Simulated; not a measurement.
```sh
dft run in.yaml --threads 4 --pin off --events-out ev --progress --plain --max-ram 9574MiB
```

```yaml
crystal:
  periodic: [false, false, false]
  atoms:
    - {symbol: N, position_ang: [-0.027790, -0.004495, -0.810547]}
    - {symbol: H, position_ang: [0.356688, 0.845374, -1.204486]}
    - {symbol: H, position_ang: [0.498061, -0.777050, -1.200329]}
    - {symbol: H, position_ang: [-0.976855, -0.088073, -1.153449]}
basis:
  gaussian: {orbitals: "def2-TZVPPD.json"}
hamiltonian: {xc: {name: wB97X-V}}
```

What structure does this define?

It has 4 atoms: 1 nitrogen and 3 hydrogen (NH3). The point group is C3v. Coordination: 1 N trigonal pyramidal.

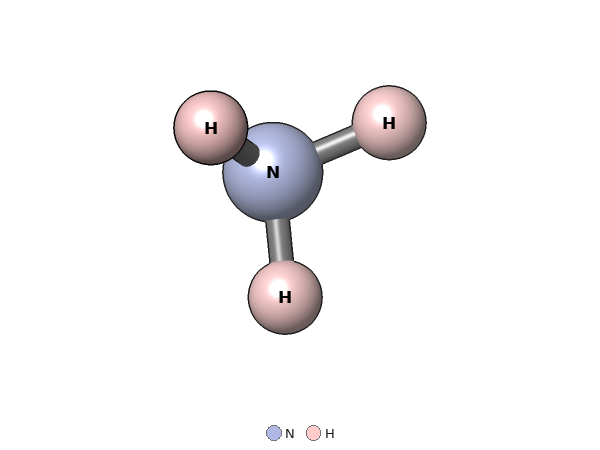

A run of the wB97X-V/def2-TZVPPD calculation behind this (4 atoms in its input) took 0.35 s of wall time on 4 threads of AMD EPYC 9R45. The host was shared, so the time is rough. The program was a development build.
